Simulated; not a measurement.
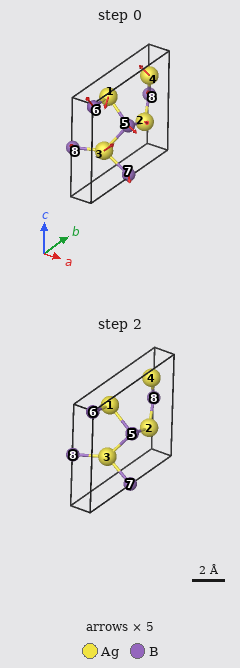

The structure of crystalline AgB (a generated structure, set up in P1) (coarse preliminary run) before (top) and after (bottom) a relaxation, at one scale. The red arrows give the displacements (the part carried along by the change of the cell is left out), 5 times their true length.

Style: ball-and-stick. Shown: the cell of the calculation, reduced to other axes, slightly off an axis. Lengths and directions refer to the drawn axes.

All numbers below come from DFT PBE, scalar-relativistic, plane waves, PAW.

The input:
```yaml
crystal:
  lattice:
    - [-0.048858224, 0.0172318046, 2.7990385338]
    - [6.5256352559, -0.1332562724, -0.1159375118]
    - [-3.3782209449, 5.6281551322, 0.0933805306]
  atoms:
    - { symbol: Ag, position: [0.5097253869, 0.2010712595, 0.343799416] }
    - { symbol: Ag, position: [0.4661964001, 0.1682217752, 0.8168949624] }
    - { symbol: Ag, position: [0.4910937129, 0.6330663824, 0.292936422] }
    - { symbol: Ag, position: [0.371101407, 0.6540376083, 0.8421283717] }
    - { symbol: B, position: [0.0847852381, 0.0079224798, 0.4977042263] }
    - { symbol: B, position: [0.0489082889, -0.0185084857, 0.026510197] }
    - { symbol: B, position: [0.0656541184, 0.5200625734, 0.5081334114] }
    - { symbol: B, position: [-0.0374645523, 0.5007930737, 0.0052263268] }
basis:
  ecutwfc: 420
kpoints:
  mp_grid: { grid: [8, 6, 6] }
hamiltonian:
  xc: pbe
scf:
  occupations: { method: gaussian, width: 0.2 }
  lower_state_search: "off"
output:
  forces: true
  stress: true
  eigenvalues: true
relax:
  adjacent_minimum: "off"
  f_tol: 0.025
  max_steps: 60
  cell: { stress_tol: 0.25 }
```

Command:
```bash
dft run input.yaml --threads 1 --pin off --max-ram 2560MiB --backend cpu --events-out ev --progress --plain --runs-dir out
```

What changed between the two?

Answer. The run was cut off at its time limit before the relaxation converged, so the last structure is only a point on the way. The largest move relative to the cell is that of B6, 0.23 Å along [2 −2 3]. By element the largest moves are B 0.23 Å, Ag 0.22 Å. The volume changes by +0.9 %, with a 2.800 → 2.655 Å (−5.2 %), b 6.333 → 6.718 Å (+6.1 %), c 6.528 → 6.645 Å (+1.8 %), α 61.4° → 59.8°, β 88.0° → 90.1°, γ 89.6° → 90.1°. Near-neighbour distances that change, for instance: Ag2–B6 2.845 → 2.436 Å, Ag4–B7 2.681 → 2.463 Å, Ag3–B5 2.626 → 2.434 Å, Ag3–B8 2.063 → 2.244 Å. Among the angles between lasting bonds that change: Ag3–B7–Ag4 111.1° → 96.1°, Ag1–B7–Ag4 74.7° → 87.4°, Ag1–B7–Ag3 76.4° → 87.0°. The space group stays P1 (No. 1). After 2 geometry steps the energy has fallen by 133 meV per atom. The largest force component goes from 1.9 to 0.74 eV/Å. The pressure goes from 10.42 to 3.90 GPa.

The PBE cell relaxation behind this (8 atoms in its input) was stopped at its time limit after 9.3 min of wall time on one thread of Arm Neoverse N1, with a peak memory of 0.74 GiB. The host was shared, and the program was a development build.
